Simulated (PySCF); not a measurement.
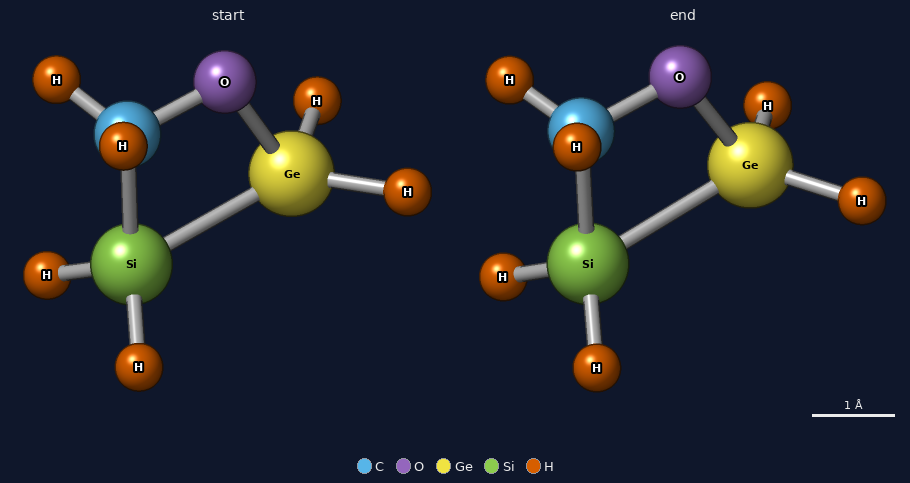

The structure of CH$_{6}$GeOSi before (left) and after (right) a relaxation, at one scale.

The picture is a ball-and-stick view, seen at a tilt.

The start comes from GFN2-xTB. Its atoms were then displaced at random by about 0.01 Å.

These are results of PySCF 2.14.0, density-fitted response routines, PBE0-D3(BJ)/def2-SVP geometry optimisation, gas phase, not measurements. 

### Describe what moved and what it gained.

Over 5 geometry steps the energy falls by 4.42 kcal/mol. The largest move after the best rigid fit is that of the Ge atom, 0.12 Å. By element the largest moves are Ge 0.12 Å, H 0.11 Å, O 0.07 Å, C 0.05 Å, Si 0.02 Å. Some distances before and after: Ge–Si 2.315 → 2.377 Å, C–Si 1.885 → 1.931 Å, H–Si 1.467 → 1.495 Å, C–O 1.401 → 1.425 Å. Bond angles that change, for instance: H–Ge–H 101.2° → 109.2°, Si–Ge–H 129.3° → 122.3°, Si–Ge–H 128.1° → 121.7°.

The PBE0-D3(BJ)/def2-SVP geometry optimisation behind this (10 atoms in its input) took 29 s of wall time on one thread of Arm Neoverse V1, with a peak memory of 0.45 GiB. The host was shared with other jobs, which can slow a run.
